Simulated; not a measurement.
# Run report: CHFO, geometry relaxation

CHFO (formyl fluoride), SMILES O=CF, computed with MP2/cc-pVTZ, RHF.

The atoms were displaced at random from an optimised geometry. Figures and captions count atoms from 1; the log counts them from 0 in places.

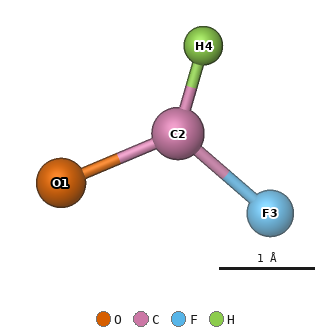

The starting structure (ball-and-stick view, seen at an oblique angle; atoms are numbered from 1 in the order of the input).

Results in brief:

```json
{"quantity": "outcome", "value": "converged"}
{"quantity": "total energy", "value": "−213.470458 hartree"}
{"quantity": "SCF energy", "value": "−212.831289 hartree"}
{"quantity": "MP2 energy", "value": "−213.470458 hartree"}
{"quantity": "correlation energy", "value": "−0.639168 hartree"}
{"quantity": "basis functions", "value": "104"}
{"quantity": "largest force", "value": "0.104 eV/Å"}
{"quantity": "SCF solution under orbital rotations", "value": "stable within restricted orbitals"}
{"quantity": "hardware", "value": "1 thread of Arm Neoverse V2, 24 GiB of memory available, shared host"}
{"quantity": "wall time", "value": "11 s"}
{"quantity": "peak memory", "value": "0.19 GiB"}
```

Input file:
```yaml
basis:
  gaussian:
    orbitals: cc-pVTZ
crystal:
  periodic: [false, false, false]
  atoms:
    - {symbol: O, position_ang: [-0.892306, 0.191259, 0.856709]}
    - {symbol: C, position_ang: [0.049934, 0.095330, -0.085272]}
    - {symbol: F, position_ang: [0.632352, -1.095735, -0.189134]}
    - {symbol: H, position_ang: [0.320872, 0.765010, -0.740185]}
correlation:
  method: mp2
relax:
  f_tol: 0.1
```

Run as:
```bash
dft run job.yaml --threads 1 --pin off --max-ram 3480MiB --events-out events.jsonl --progress --plain --runs-dir runs
```

The program's output:
```
The last accepted step is kept in runs//last_step.txt (removed where the run ends without a failure and the disk answers)
Functional definition: HF
  name "HF"
  exchange = exact_x
  correlation = 0
these checks for a lower state are left out or cut short: cluster_reference
738 factors; integrals over basis functions are off by at most 2.7e-4 eV
mean field evaluation 1: about -5786.3012 eV, gradient 4.3e1 eV
mean field evaluation 2: about -5786.3015 eV, gradient 4.3e1 eV
mean field evaluation 4: about -5789.8952 eV, gradient 3.8e0 eV
mean field evaluation 8: about -5789.9528 eV, gradient 2.7e-1 eV
mean field -5789.95350142 eV, -212.7768666057 hartree, gradient 1.3e-6 eV, S^2 0.000000; 0 other end points of the search recorded, 0 dependent functions left out; unrestricted orbitals would lower it
3 core orbitals not correlated: weight in the atoms' cores, before any rotation towards them, 1.000 or more for the frozen orbitals, at most 0.000 for the correlated occupied ones
reference -5789.95350142 eV, -212.7768666057 hartree; 9, 9 occupied and 92, 92 virtual orbitals, 738 factors
second order -17.81057108 eV of doubles, -0.00000000 eV of singles
the calculation of the forces begins
relax step   1: F+E_penalty+E_count = -5807.76407250 eV  Δ(F+E_penalty+E_count) = +0.000e0 eV  max|allowed force component| = 9.744e0 eV/Å  Δτ_max = 0.0000 Å  (42 SCF iters, accepted)
these checks for a lower state are left out or cut short: starts, cluster_reference, orbital_swaps, neighbouring_geometries, increment
738 factors; integrals over basis functions are off by at most 6.2e-4 eV
mean field evaluation 16: about -5790.5081 eV, gradient 1.2e0 eV
mean field -5790.51483376 eV, -212.7974951886 hartree, gradient 1.6e-6 eV, S^2 0.000000; 0 other end points of the search recorded, 0 dependent functions left out; unrestricted orbitals would lower it
3 core orbitals not correlated: weight in the atoms' cores, before any rotation towards them, 1.000 or more for the frozen orbitals, at most 0.000 for the correlated occupied ones
reference -5790.51483376 eV, -212.7974951886 hartree; 9, 9 occupied and 92, 92 virtual orbitals, 738 factors
second order -17.68623626 eV of doubles, -0.00000000 eV of singles
the calculation of the forces begins
relax step   2: F+E_penalty+E_count = -5808.20107002 eV  Δ(F+E_penalty+E_count) = -4.370e-1 eV  max|allowed force component| = 6.416e0 eV/Å  Δτ_max = 0.1979 Å  (45 SCF iters, accepted)
these checks for a lower state are left out or cut short: starts, cluster_reference, orbital_swaps, neighbouring_geometries, increment
738 factors; integrals over basis functions are off by at most 3.4e-4 eV
mean field evaluation 32: about -5791.4579 eV, gradient 1.6e-6 eV
mean field -5791.45794736 eV, -212.8321539745 hartree, gradient 1.6e-6 eV, S^2 0.000000; 0 other end points of the search recorded, 0 dependent functions left out
3 core orbitals not correlated: weight in the atoms' cores, before any rotation towards them, 1.000 or more for the frozen orbitals, at most 0.000 for the correlated occupied ones
reference -5791.45794736 eV, -212.8321539745 hartree; 9, 9 occupied and 92, 92 virtual orbitals, 738 factors
second order -17.29032333 eV of doubles, -0.00000000 eV of singles
the calculation of the forces begins
relax step   3: F+E_penalty+E_count = -5808.74827069 eV  Δ(F+E_penalty+E_count) = -5.472e-1 eV  max|allowed force component| = 1.684e0 eV/Å  Δτ_max = 0.2000 Å  (47 SCF iters, accepted)
these checks for a lower state are left out or cut short: starts, cluster_reference, orbital_swaps, neighbouring_geometries, increment
738 factors; integrals over basis functions are off by at most 3.3e-4 eV
mean field -5791.43859312 eV, -212.8314427190 hartree, gradient 7.1e-7 eV, S^2 0.000000; 0 other end points of the search recorded, 0 dependent functions left out
3 core orbitals not correlated: weight in the atoms' cores, before any rotation towards them, 1.000 or more for the frozen orbitals, at most 0.000 for the correlated occupied ones
reference -5791.43859312 eV, -212.8314427190 hartree; 9, 9 occupied and 92, 92 virtual orbitals, 738 factors
second order -17.38546665 eV of doubles, -0.00000000 eV of singles
the calculation of the forces begins
relax step   4: F+E_penalty+E_count = -5808.82405977 eV  Δ(F+E_penalty+E_count) = -7.579e-2 eV  max|allowed force component| = 3.434e-1 eV/Å  Δτ_max = 0.0369 Å  (41 SCF iters, accepted)
these checks for a lower state are left out or cut short: starts, cluster_reference, orbital_swaps, neighbouring_geometries, increment
738 factors; integrals over basis functions are off by at most 3.3e-4 eV
mean field -5791.43442222 eV, -212.8312894412 hartree, gradient 1.9e-6 eV, S^2 0.000000; 0 other end points of the search recorded, 0 dependent functions left out
3 core orbitals not correlated: weight in the atoms' cores, before any rotation towards them, 1.000 or more for the frozen orbitals, at most 0.000 for the correlated occupied ones
reference -5791.43442222 eV, -212.8312894412 hartree; 9, 9 occupied and 92, 92 virtual orbitals, 738 factors
second order -17.39265552 eV of doubles, -0.00000000 eV of singles
the calculation of the forces begins
relax step   5: F+E_penalty+E_count = -5808.82707773 eV  Δ(F+E_penalty+E_count) = -3.018e-3 eV  max|allowed force component| = 7.770e-2 eV/Å  Δτ_max = 0.0094 Å  (37 SCF iters, accepted)
these checks for a lower state are left out or cut short: cluster_reference
738 factors; integrals over basis functions are off by at most 3.3e-4 eV
mean field evaluation 64: about -5791.4344 eV, gradient 2.8e-5 eV
```

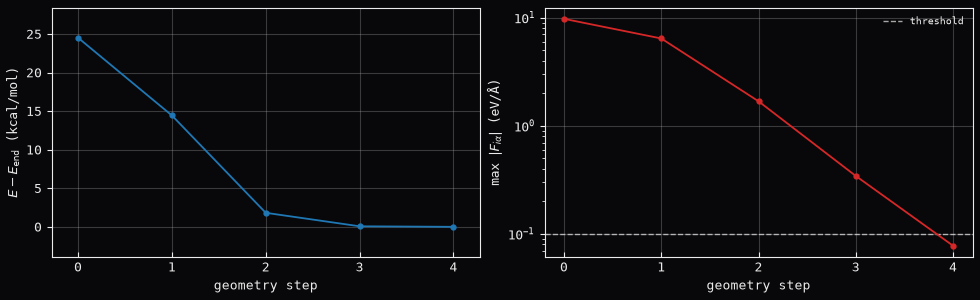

Progress of the relaxation, step by step (the first geometry is step 0 here and step 1 in the log).

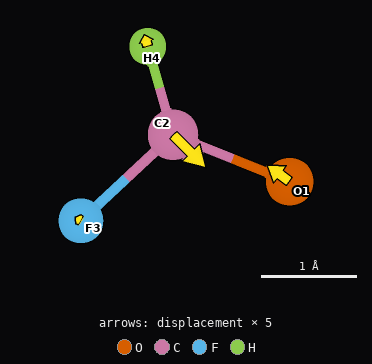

The starting structure with the displacements as yellow arrows, magnified 5 times (ball-and-stick view, seen at a tilt). The two geometries are laid on each other by the best rigid fit. The largest move after the best rigid fit is that of C2, 0.10 Å. By element the largest moves are C 0.10 Å, O 0.06 Å, H 0.03 Å, F 0.02 Å. Distances before and after: O1–C2 1.336 → 1.185 Å, C2–H4 0.975 → 1.091 Å, C2–F3 1.330 → 1.343 Å. Among the angles that change: O1–C2–F3 115.4° → 123.0°, F3–C2–H4 116.2° → 108.8°. The energy falls by 24.5 kcal/mol in 4 geometry steps. The largest force component goes from 9.7 to 0.078 eV/Å. (Atoms are counted from 1 in the order of the input.)

```
mean field -5791.43442222 eV, -212.8312894412 hartree, gradient 1.9e-6 eV, S^2 0.000000; 1 other end points of the search recorded, 0 dependent functions left out
3 core orbitals not correlated: weight in the atoms' cores, before any rotation towards them, 1.000 or more for the frozen orbitals, at most 0.000 for the correlated occupied ones
reference -5791.43442222 eV, -212.8312894412 hartree; 9, 9 occupied and 92, 92 virtual orbitals, 738 factors
second order -17.39265552 eV of doubles, -0.00000000 eV of singles
the calculation of the forces begins
Total energy: -5808.82707773 eV, -213.4704577423 hartree
Atom 0 at    -0.861367     0.196623     0.802375 Å, force     0.064744     0.023559    -0.077704 eV/Å
Atom 1 at    -0.020369     0.058904    -0.021049 Å, force    -0.022227    -0.011189     0.024406 eV/Å
Atom 2 at     0.650532    -1.091018    -0.194980 Å, force     0.003012    -0.011667     0.003400 eV/Å
Atom 3 at     0.342056     0.791355    -0.744228 Å, force    -0.045530    -0.000703     0.049898 eV/Å
Dipole moment:     0.194977     0.217400    -0.306750 e Å
Checks for a lower state left out: cluster_reference
```

Trajectory as extended XYZ (Å, eV, eV/Å), 5 frames, from step=1 to step=5:
```
4
Properties=species:S:1:pos:R:3:forces:R:3 step=1 energy=-5807.76407
O    -0.8923    0.1913    0.8567    5.5861   0.2328  -5.7642
C     0.0499    0.0953   -0.0853   -7.5144  -4.5927   9.7441
F     0.6324   -1.0957   -0.1891    0.3513   0.6795  -0.5141
H     0.3209    0.7650   -0.7402    1.5770   3.6803  -3.4658
4
Properties=species:S:1:pos:R:3:forces:R:3 step=2 energy=-5808.20107
O    -0.8173    0.2131    0.8553    1.3168  -0.7139  -4.2977
C    -0.1111    0.0091   -0.1614   -0.0731   1.0344   6.4164
F     0.6680   -1.0898   -0.1516   -0.5688  -0.0186  -1.0658
H     0.3711    0.8235   -0.7003   -0.6749  -0.3020  -1.0529
4
Properties=species:S:1:pos:R:3:forces:R:3 step=3 energy=-5808.74827
O    -0.8461    0.1681    0.8009   -1.6841   0.9534   1.6168
C    -0.0138    0.0859   -0.0045    0.8867  -0.7548  -1.3998
F     0.6235   -1.0635   -0.1916    0.8220  -0.8498  -0.2448
H     0.3472    0.7654   -0.7627   -0.0246   0.6512   0.0279
4
Properties=species:S:1:pos:R:3:forces:R:3 step=4 energy=-5808.82406
O    -0.8649    0.1997    0.8033    0.0490  -0.0779  -0.0104
C    -0.0225    0.0550   -0.0167    0.0416   0.3434  -0.2169
F     0.6529   -1.0837   -0.2004    0.0313  -0.2777   0.0996
H     0.3453    0.7848   -0.7441   -0.1218   0.0122   0.1276
4
Properties=species:S:1:pos:R:3:forces:R:3 step=5 energy=-5808.82708
O    -0.8614    0.1966    0.8024    0.0647   0.0236  -0.0777
C    -0.0204    0.0589   -0.0210   -0.0222  -0.0112   0.0244
F     0.6505   -1.0910   -0.1950    0.0030  -0.0117   0.0034
H     0.3421    0.7914   -0.7442   -0.0455  -0.0007   0.0499
```
